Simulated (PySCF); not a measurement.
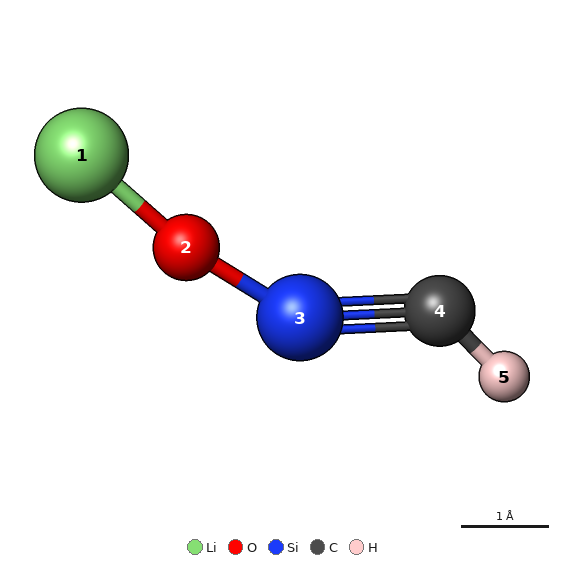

The computed structure is the end point of a PBE0-D4/def2-TZVP optimisation. No frequency run is at hand to confirm it as a minimum.

Which atoms are bonded, and how long are the bonds?

```
  bond  length (Å)
Li1–O2       1.644
O2–Si3       1.576
Si3–C4       1.651
 C4–H5       1.083
```

The PBE0-D4/def2-TZVP relaxation behind this (5 atoms in its input) needed 92 s of wall time on 2 threads of AMD EPYC 7B13. The host was shared with other jobs.
